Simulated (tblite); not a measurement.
## Run report: C7H13NOSi, geometry relaxation

System: C7H13NOSi.
Method: GFN2-xTB geometry optimisation, gas phase (tblite 0.8.0).

It belongs to a series of runs on one base structure; here: H on C replaced by CH2CN.

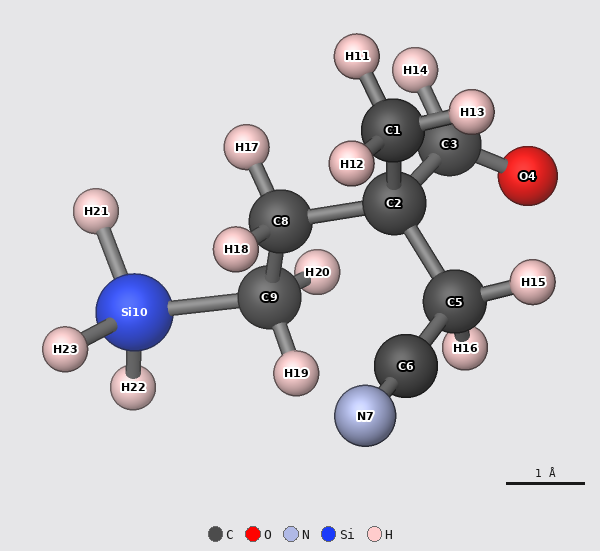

**Figure 1.** The structure as given in the input (ball-and-stick view, seen at a tilt; atoms are numbered from 1 in the order of the input).

Input:
```
{"job": {"kind": "relax", "xc": "GFN2-xTB", "basis": "xTB"}, "charge": 0, "multiplicity": 1}
C     -2.194900     0.416100     0.777500
C     -1.007900    -0.301000     0.128800
C     -0.985500    -1.712900     0.737900
O     -1.075200    -2.730200     0.061700
C     -1.188800    -0.418900    -1.384200
C     -1.172200     0.885700    -2.072500
N     -1.142900     1.927300    -2.591500
C      0.312800     0.412700     0.575800
C      1.597400    -0.167200    -0.048800
Si     3.186000     0.611000     0.571700
H     -2.131800     0.421100     1.870700
H     -2.274600     1.458300     0.451400
H     -3.151800    -0.077000     0.533400
H     -0.901700    -1.764600     1.831900
H     -2.144000    -0.906200    -1.613200
H     -0.415100    -1.057300    -1.816600
H      0.392100     0.361900     1.670100
H      0.236600     1.471700     0.328300
H      1.569600    -0.031000    -1.131000
H      1.656000    -1.239100     0.149400
H      3.291800     0.408000     2.037600
H      4.350900    -0.018400    -0.102800
H      3.188200     2.076900     0.301400
```

The first line tells a small driver script what to run in tblite; the rest is the geometry in Å.

Launch command:
```bash
OMP_NUM_THREADS=1 python <driver script> task.json out
```

What the program printed:
```
step      E/eV     max force
  0    -823.77620    2.650
  1    -823.74737    6.541
  2    -823.87980    1.962
  3    -823.87841    2.321
  4    -823.91932    0.262
  5    -823.92568    0.182
  6    -823.93487    0.389
  7    -823.93897    0.231
  8    -823.94136    0.094
  9    -823.94317    0.138
 10    -823.94450    0.141
 11    -823.94555    0.098
 12    -823.94662    0.074
 13    -823.94782    0.126
 14    -823.94902    0.120
 15    -823.95003    0.071
 16    -823.95087    0.058
 17    -823.95178    0.105
 18    -823.95290    0.120
 19    -823.95409    0.100
 20    -823.95498    0.055
 21    -823.95551    0.058
 22    -823.95588    0.065
 23    -823.95625    0.045
 24    -823.95661    0.041
 25    -823.95694    0.035
 26    -823.95727    0.047
 27    -823.95763    0.049
 28    -823.95796    0.045
 29    -823.95818    0.025
 30    -823.95829    0.023
 31    -823.95838    0.024
 32    -823.95849    0.028
 33    -823.95862    0.025
 34    -823.95873    0.027
 35    -823.95884    0.025
 36    -823.95895    0.023
 37    -823.95908    0.028
 38    -823.95920    0.021
 39    -823.95930    0.024
 40    -823.95940    0.025
 41    -823.95951    0.025
 42    -823.95961    0.020
 43    -823.95968    0.020
 44    -823.95975    0.019
 45    -823.95984    0.026
 46    -823.95994    0.025
 47    -823.96002    0.023
 48    -823.96007    0.016
 49    -823.96012    0.019
 50    -823.96017    0.025
 51    -823.96024    0.021
 52    -823.96030    0.016
 53    -823.96034    0.016
 54    -823.96039    0.016
 55    -823.96044    0.020
 56    -823.96048    0.015
 57    -823.96052    0.011
 58    -823.96055    0.014
 59    -823.96057    0.013
 60    -823.96059    0.012
 61    -823.96061    0.009
```

Trajectory as extended XYZ (Å, eV, eV/Å), 5 of the 62 frames kept, from step=0 to step=61:
```
23
Properties=species:S:1:pos:R:3:forces:R:3 step=0 energy=-823.77620
C    -2.1949    0.4161    0.7775   -0.7270   0.1330   0.1700
C    -1.0079   -0.3010    0.1288    0.4230  -0.2720   1.0380
C    -0.9855   -1.7129    0.7379   -0.1910  -1.1600  -1.8050
O    -1.0752   -2.7302    0.0617    0.1720   1.5080   1.2210
C    -1.1888   -0.4189   -1.3842   -0.0610   0.9270  -0.7470
C    -1.1722    0.8857   -2.0725    0.1540   1.2930  -0.4390
N    -1.1429    1.9273   -2.5915   -0.0840  -2.3790   1.1640
C     0.3128    0.4127    0.5758    0.0770  -0.2650  -0.2280
C     1.5974   -0.1672   -0.0488   -0.6860  -0.0550  -0.0610
Si    3.1860    0.6110    0.5717    0.8610   0.6480   0.3830
H    -2.1318    0.4211    1.8707    0.2010  -0.0280  -0.2050
H    -2.2746    1.4583    0.4514    0.1530  -0.2230  -0.0620
H    -3.1518   -0.0770    0.5334    0.4120   0.1170  -0.0530
H    -0.9017   -1.7646    1.8319    0.0320   0.1160   0.0200
H    -2.1440   -0.9062   -1.6132    0.0050   0.1040   0.1070
H    -0.4151   -1.0573   -1.8166    0.1030   0.0830   0.0180
H     0.3921    0.3619    1.6701   -0.1040  -0.1280  -0.1880
H     0.2366    1.4717    0.3283   -0.0310   0.0290  -0.1600
H     1.5696   -0.0310   -1.1310   -0.1130  -0.0930  -0.0140
H     1.6560   -1.2391    0.1494   -0.1800  -0.0590  -0.0860
H     3.2918    0.4080    2.0376   -0.0290   0.0180  -0.3010
H     4.3509   -0.0184   -0.1028   -0.3550   0.1430   0.1710
H     3.1882    2.0769    0.3014   -0.0330  -0.4570   0.0580
23
Properties=species:S:1:pos:R:3:forces:R:3 step=15 energy=-823.95003
C    -2.1901    0.4125    0.7793   -0.0150   0.0090   0.0150
C    -0.9945   -0.3112    0.1488    0.0150  -0.0050   0.0280
C    -0.9726   -1.7137    0.7132   -0.0040   0.0300   0.0290
O    -1.0638   -2.7249    0.0789    0.0090  -0.0640  -0.0290
C    -1.1775   -0.3982   -1.3770   -0.0030  -0.0300   0.0170
C    -1.1516    0.8850   -2.0247    0.0240  -0.0170   0.0310
N    -1.1315    1.9042   -2.5431    0.0110  -0.0200   0.0470
C     0.3079    0.4068    0.5590    0.0220   0.0220   0.0000
C     1.5733   -0.1788   -0.0608   -0.0170   0.0030   0.0050
Si    3.1752    0.6280    0.5913   -0.0320  -0.0360  -0.0220
H    -2.1013    0.4305    1.8630    0.0110   0.0160   0.0170
H    -2.2307    1.4373    0.4175   -0.0280   0.0110  -0.0100
H    -3.1208   -0.0877    0.5197   -0.0310   0.0120  -0.0010
H    -0.8790   -1.7349    1.8176    0.0280   0.0140  -0.0090
H    -2.1388   -0.8768   -1.5844   -0.0210   0.0040  -0.0540
H    -0.3968   -1.0344   -1.8014    0.0020   0.0140  -0.0500
H     0.3827    0.3611    1.6492    0.0120   0.0130  -0.0090
H     0.2178    1.4589    0.2810    0.0220   0.0200  -0.0240
H     1.5404   -0.0478   -1.1444    0.0130  -0.0110   0.0290
H     1.5998   -1.2556    0.1281    0.0190   0.0270  -0.0150
H     3.2812    0.4129    2.0349   -0.0370  -0.0050   0.0290
H     4.3030   -0.0070   -0.0840    0.0420  -0.0270  -0.0230
H     3.1630    2.0608    0.3053   -0.0430   0.0230  -0.0020
23
Properties=species:S:1:pos:R:3:forces:R:3 step=30 energy=-823.95829
C    -2.1919    0.4142    0.7787    0.0060  -0.0090   0.0010
C    -0.9987   -0.3170    0.1484    0.0090  -0.0030  -0.0050
C    -0.9524   -1.7143    0.7223    0.0040   0.0120   0.0050
O    -1.0412   -2.7325    0.0977   -0.0030  -0.0110   0.0010
C    -1.1806   -0.4060   -1.3781   -0.0070  -0.0050  -0.0050
C    -1.1321    0.8919   -1.9926   -0.0020   0.0020   0.0080
N    -1.0891    1.9343   -2.4606    0.0050   0.0000  -0.0100
C     0.3055    0.4105    0.5370    0.0120  -0.0030  -0.0050
C     1.5665   -0.1925   -0.0741    0.0110   0.0010  -0.0010
Si    3.1574    0.6171    0.5908   -0.0010   0.0000   0.0040
H    -2.0881    0.4563    1.8608    0.0030   0.0050   0.0000
H    -2.2410    1.4315    0.3951   -0.0130  -0.0100   0.0040
H    -3.1261   -0.0915    0.5410    0.0010  -0.0040   0.0020
H    -0.8254   -1.7231    1.8234   -0.0040  -0.0030  -0.0030
H    -2.1435   -0.8725   -1.6040   -0.0190   0.0110  -0.0050
H    -0.4006   -1.0385   -1.8097   -0.0040  -0.0010  -0.0100
H     0.3857    0.3919    1.6273    0.0050   0.0190  -0.0060
H     0.2203    1.4552    0.2288    0.0020  -0.0020   0.0110
H     1.5444   -0.0651   -1.1574   -0.0070  -0.0180   0.0010
H     1.5907   -1.2676    0.1192   -0.0140   0.0050  -0.0040
H     3.2263    0.4000    2.0382    0.0020   0.0030  -0.0020
H     4.3036   -0.0059   -0.0699   -0.0010   0.0110   0.0110
H     3.1052    2.0506    0.3051    0.0130  -0.0010   0.0070
23
Properties=species:S:1:pos:R:3:forces:R:3 step=46 energy=-823.95994
C    -2.1904    0.4025    0.7839   -0.0040   0.0050   0.0010
C    -0.9946   -0.3169    0.1436   -0.0230  -0.0030  -0.0050
C    -0.9437   -1.7129    0.7203    0.0020   0.0090   0.0020
O    -1.0401   -2.7338    0.1016    0.0000  -0.0090  -0.0140
C    -1.1937   -0.3998   -1.3819    0.0000  -0.0050   0.0040
C    -1.1250    0.8994   -1.9928   -0.0030  -0.0040   0.0060
N    -1.0669    1.9420   -2.4588    0.0040  -0.0030  -0.0080
C     0.3087    0.4163    0.5230   -0.0140   0.0000   0.0010
C     1.5698   -0.1972   -0.0767    0.0110  -0.0030  -0.0020
Si    3.1566    0.6157    0.5949    0.0150   0.0110   0.0160
H    -2.0727    0.4608    1.8638    0.0060   0.0010  -0.0020
H    -2.2651    1.4133    0.3882    0.0020   0.0050   0.0030
H    -3.1192   -0.1223    0.5658    0.0070  -0.0050   0.0070
H    -0.8124   -1.7165    1.8210    0.0070  -0.0040  -0.0060
H    -2.1705   -0.8423   -1.5988    0.0070   0.0040  -0.0020
H    -0.4322   -1.0465   -1.8255   -0.0040  -0.0020   0.0020
H     0.3884    0.4139    1.6131    0.0010   0.0100   0.0090
H     0.2236    1.4563    0.2012    0.0030   0.0120   0.0010
H     1.5499   -0.0881   -1.1615    0.0030   0.0040  -0.0130
H     1.5876   -1.2692    0.1314    0.0000  -0.0140   0.0040
H     3.2088    0.3977    2.0436    0.0060  -0.0010  -0.0080
H     4.3174    0.0030   -0.0507   -0.0230   0.0010   0.0080
H     3.1109    2.0514    0.3183   -0.0010  -0.0090  -0.0040
23
Properties=species:S:1:pos:R:3:forces:R:3 step=61 energy=-823.96061
C    -2.1899    0.3993    0.7923    0.0030  -0.0010  -0.0040
C    -0.9963   -0.3144    0.1415   -0.0020  -0.0010  -0.0020
C    -0.9366   -1.7135    0.7105    0.0050   0.0010  -0.0030
O    -1.0373   -2.7306    0.0857   -0.0010   0.0020   0.0020
C    -1.2017   -0.3961   -1.3832   -0.0010   0.0030   0.0020
C    -1.1206    0.8995   -1.9998    0.0030   0.0000   0.0020
N    -1.0515    1.9378   -2.4741    0.0000  -0.0020  -0.0010
C     0.3067    0.4222    0.5170   -0.0090  -0.0020   0.0010
C     1.5699   -0.1980   -0.0727   -0.0090   0.0020   0.0020
Si    3.1543    0.6160    0.6041   -0.0030  -0.0040  -0.0050
H    -2.0559    0.4678    1.8698   -0.0010  -0.0010  -0.0060
H    -2.2792    1.4064    0.3897    0.0010  -0.0010   0.0030
H    -3.1166   -0.1364    0.5928    0.0050   0.0010   0.0030
H    -0.7926   -1.7248    1.8094    0.0010   0.0000  -0.0030
H    -2.1840   -0.8279   -1.5967    0.0030  -0.0010   0.0010
H    -0.4489   -1.0529   -1.8275   -0.0030   0.0040   0.0030
H     0.3835    0.4305    1.6076   -0.0010   0.0050  -0.0010
H     0.2236    1.4597    0.1851    0.0000  -0.0040   0.0060
H     1.5560   -0.0946   -1.1586    0.0010  -0.0030   0.0030
H     1.5837   -1.2693    0.1419    0.0030   0.0030  -0.0010
H     3.2092    0.3999    2.0525   -0.0030   0.0020  -0.0020
H     4.3101   -0.0038   -0.0409    0.0060  -0.0010   0.0000
H     3.1092    2.0501    0.3207    0.0020  -0.0020   0.0010
```

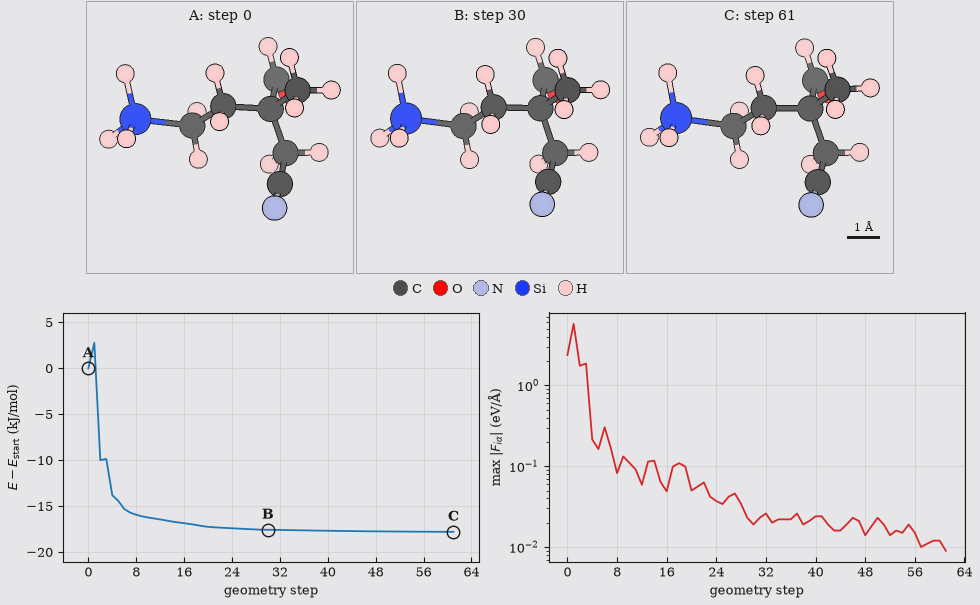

**Figure 2.** Frames of the relaxation (ball-and-stick view, seen at a tilt) above the curves, on which the letters mark them (steps are counted from 0).

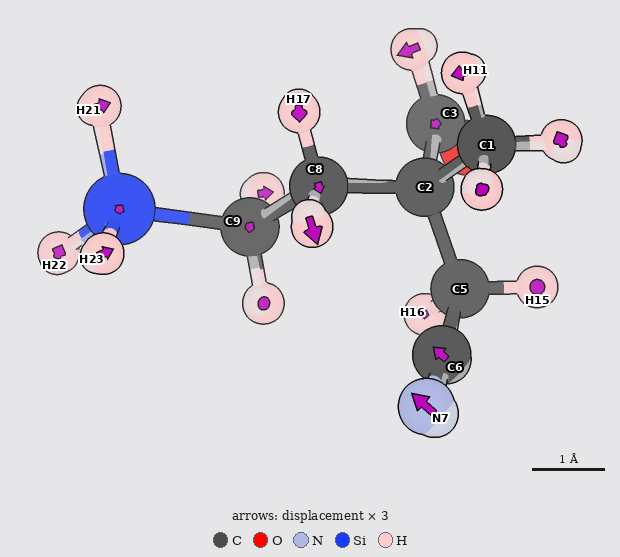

**Figure 3.** Start (faint) and end (solid) with the displacements as pink arrows, magnified 3 times (ball-and-stick view, seen at a tilt). The two geometries are laid on each other by the best rigid fit. The largest moves after the best rigid fit, 0.15 Å, are those of N7 and H18. Largest moves by element: N 0.15 Å, H 0.14 Å, C 0.09 Å, Si 0.05 Å, O 0.05 Å. Distances before and after: C5–C6 1.475 → 1.437 Å, C9–Si10 1.875 → 1.906 Å, C3–O4 1.225 → 1.198 Å, C2–C3 1.538 → 1.512 Å. Among the angles that change: C2–C3–H14 116.0° → 112.8°, C2–C3–O4 122.9° → 125.9°, C5–C2–C8 114.7° → 112.3°. After 61 geometry steps the energy has fallen by 17.8 kJ/mol. The largest force component goes from 2.4 to 0.009 eV/Å. (Atoms are counted from 1 in the order of the input.)

Results in brief:

```json
{"quantity": "outcome", "value": "converged"}
{"quantity": "total energy", "value": "−823.9606 eV"}
{"quantity": "hardware", "value": "1 CPU thread, shared host"}
{"quantity": "wall time", "value": "0.58 s"}
{"quantity": "peak memory", "value": "0.17 GiB"}
```

Hardware used: one thread of Arm Neoverse V1. The machine was shared with other jobs.
